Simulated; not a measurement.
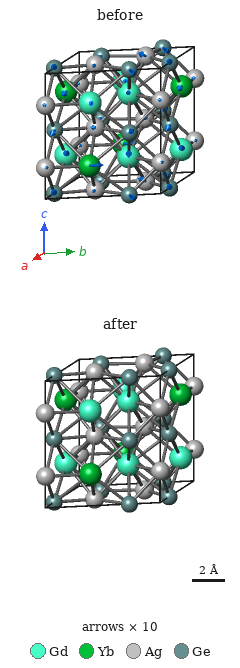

The structure of a crystal of YbGd$_{2}$Ag$_{3}$Ge$_{3}$ (a generated structure, set up in P1) before (top) and after (bottom) a relaxation, at one scale. The blue arrows give the displacements (the part carried along by the change of the cell is left out), 10 times their true length.

A ball-and-stick model of the cell of the calculation, seen slightly off an axis.

Level of theory: DFT r2SCAN, scalar-relativistic, plane waves, PAW. (plane-wave cutoff 500 eV; k-point mesh 3 × 3 × 4; occupations gaussian; smearing width 0.05 eV; collinear spin; cell and atoms relaxed; force threshold 0.03 eV/Å; at most 45 steps)

Summarise the run.

Answer. The run was cut off at its time limit before the relaxation converged, so the last structure is only a point on the way. The largest move relative to the cell is that of a Yb atom, 0.092 Å along +b. Largest moves by element: Yb 0.092 Å, Gd 0.081 Å, Ag 0.069 Å, Ge 0.069 Å. The drawn cell changes at constant volume: a 7.453 → 7.420 Å (−0.4 %), b 7.453 → 7.421 Å (−0.4 %), c 8.019 → 8.112 Å (+1.2 %), γ 120.0° → 120.3°. Among the contacts that change: Ag–Gd 3.158 → 3.061 Å, Ag–Ge 2.652 → 2.745 Å, Gd–Ge 3.202 → 3.288 Å, Ag–Ge 2.893 → 2.820 Å. Over 2 geometry steps the energy falls by 5.9 meV per atom. The largest force component goes from 0.43 to 0.049 eV/Å. Pressure: 0.25 GPa at the start and −0.05 GPa at the end. The run took 18 min on 8 threads of Arm Neoverse V1 (shared host), peak memory 6.4 GiB.

Limits of the set-up: 4f states are treated without a Hubbard U.
